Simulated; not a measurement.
TaH₃O₂Cl₄: several calculations on one system

**1. Relaxation**

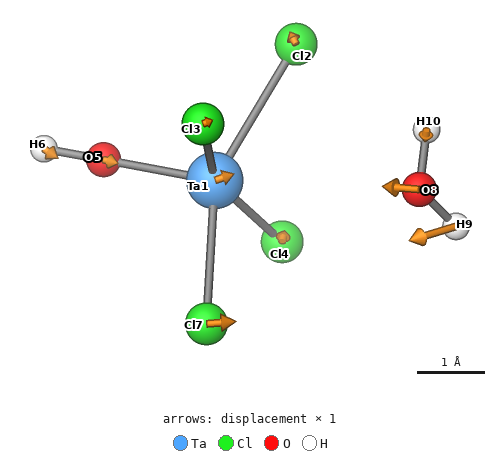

This is a relaxation of TaH3O2Cl4. The starting structure is drawn; orange arrows show the displacements, at their true length. The two geometries are superimposed by the best rigid fit.

A ball-and-stick model, seen at a tilt.

The run was meant to prepare an end point of a later path (reaction) calculation, from a guessed geometry; whether the relaxed structure still is that end point isn't judged here.

All numbers below come from an electronic-structure code, RHF/def2-SVP. (no spin polarisation; force threshold 0.03 eV/Å; at most 50 steps)

### What did the optimiser do to the structure, and how much energy did it gain?

Over 9 accepted moves (10 points after the start) the energy falls by 68.1 kJ/mol. The largest force component goes from 1.1 to 0.015 eV/Å. The line search rejected the trial step at point 8 of the run, counted from 0. The atom that moves furthest after the best rigid fit is H9 (0.90 Å). By element the largest moves are H 0.90 Å, O 0.64 Å, Cl 0.47 Å, Ta 0.32 Å. Among the contacts that change: Ta1–O8 3.202 → 2.287 Å, Ta1–H9 3.707 → 2.919 Å, Ta1–H10 3.318 → 2.917 Å, Ta1–Cl2 2.444 → 2.378 Å. New bonds form, among them: Ta1–O8 (3.20 → 2.29 Å). Bond angles that change, for instance: Cl3–Ta1–Cl4 158.5° → 169.4°, Cl2–Ta1–Cl7 152.1° → 158.5°, H9–O8–H10 105.9° → 111.2°. The run took 13 s on 4 threads of AMD EPYC 9R45 96-Core Processor (Zen 5), with other jobs on the host, peak memory 0.49 GiB.

Limits of the set-up: the start holds two separate molecules, 2.6 Å apart at their closest, whose relative position is a soft coordinate and is computed without a dispersion correction; Hartree-Fock leaves out electron correlation.

**2. Relaxation**

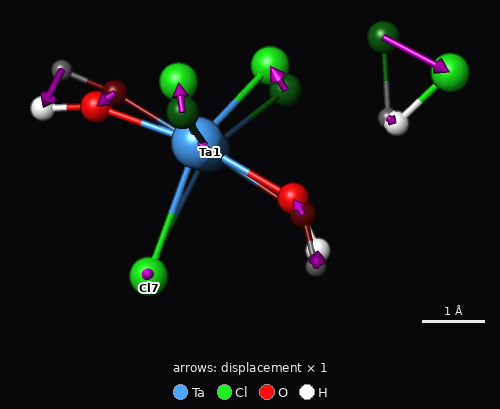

This is a relaxation of TaH3O2Cl4. The starting structure is drawn faded, the final one solid; purple arrows show the displacements, at their true length. The two geometries are superimposed by the best rigid fit.

Style: ball-and-stick. Shown at a tilt.

The run was meant to prepare an end point of a later path (reaction) calculation, from a guessed geometry; whether the relaxed structure still is that end point isn't judged here.

These are results of RHF/def2-SVP, not measurements. Settings: no spin polarisation; force threshold 0.03 eV/Å; at most 50 steps.

**Which element moves most?**

Chlorine: up to 1.30 Å, against 0.82 Å for hydrogen.

**What did the optimiser do to the structure, and how much energy did it gain?**

A Cl atom moves most after the best rigid fit: 1.30 Å. Largest moves by element: Cl 1.30 Å, H 0.82 Å, O 0.39 Å, Ta 0.23 Å. Some distances before and after: O–Ta 1.973 → 1.901 Å, Cl–H 1.324 → 1.275 Å, Cl–Ta 2.324 → 2.368 Å, Cl–Ta 2.342 → 2.315 Å. Bond angles that change, for instance: Cl–Ta–Cl 131.9° → 115.4°, Cl–Ta–Cl 114.5° → 122.2°, O–Ta–O 176.0° → 169.8°. After 16 accepted moves (20 points after the start) the energy has fallen by 6.63 kcal/mol. The largest force component goes from 1.3 to 0.03 eV/Å. The line search rejected the trial steps at points 6, 9, 11, 15 of the run, counted from 0.

Limits of the set-up: the start holds two separate molecules, 2.2 Å apart at their closest, whose relative position is a soft coordinate and is computed without a dispersion correction; Hartree-Fock leaves out electron correlation.

**3. Path**

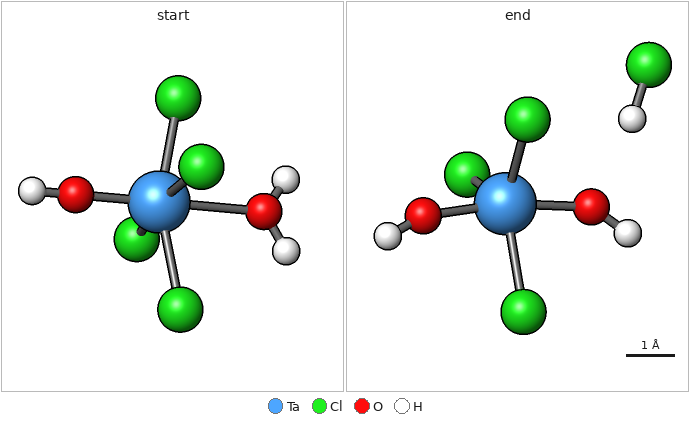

The two relaxed end points of a path for TaH3O2Cl4. A ball-and-stick model, seen at a tilt.

Method: RHF/def2-SVP.

Run with 5 movable images; climbing image; force threshold 0.05 eV/Å; iteration limit 60.

Start:
```xyz
10

Ta   -0.0284   -0.0293    0.3357
Cl    2.2251    0.7136    0.4859
Cl   -0.1900    0.0937    2.7005
Cl    0.3420   -0.5336   -1.9640
O    -0.8823    1.5424    0.0248
H    -1.3249    2.3579   -0.1443
Cl   -1.8628   -1.5405    0.3209
O     1.0510   -2.0105    0.7079
H     0.6312   -2.8585    0.6232
H     1.9973   -2.0942    0.7119
```

End:
```xyz
10

Ta   -0.4349   -0.0672    0.2708
Cl    3.9820   -1.3326    0.8889
Cl    0.3657    0.8717    2.2299
Cl    0.7881    0.4162   -1.6350
O    -1.6415    1.3238   -0.0262
H    -2.4576    1.7729   -0.1701
Cl   -2.3343   -1.4813    0.2317
O     0.5208   -1.6835    0.5644
H     0.4379   -2.6186    0.6657
H     2.7319   -1.5603    0.7821
```

> Predict the minimum-energy path and its barrier.

Forward barrier 1.49 eV, backward barrier 0.67 eV, with image 3 at the top; the reaction energy is +0.82 eV. Breaking: O8–H10 (0.95 → 1.32 at the top → 2.23 Å), Ta1–Cl2 (2.38 → 2.85 at the top → 4.64 Å). Forming: Cl2–H10 (2.83 → 1.46 at the top → 1.28 Å). The band converged in 38 iterations. The largest component of the band force went from 15 to 0.05 eV/Å. The climbing image converged on the top of the path. Its vibrational analysis gives one imaginary mode (1283i cm⁻¹), as a transition state must have.

Energies of the converged images:

| image | path (Å) | E (eV) |
| --- | --- | --- |
| 0 | 0.00 | 0.000 |
| 1 | 0.80 | 0.036 |
| 2 | 1.61 | 0.256 |
| 3 | 2.41 | 1.485 |
| 4 | 4.33 | 0.859 |
| 5 | 6.25 | 0.824 |
| 6 | 8.17 | 0.818 |

The geometry at the top of the path:

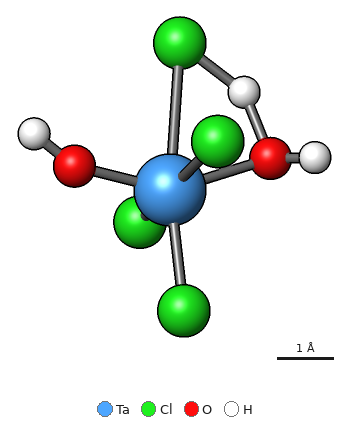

Limits of the set-up: Hartree-Fock leaves out electron correlation.
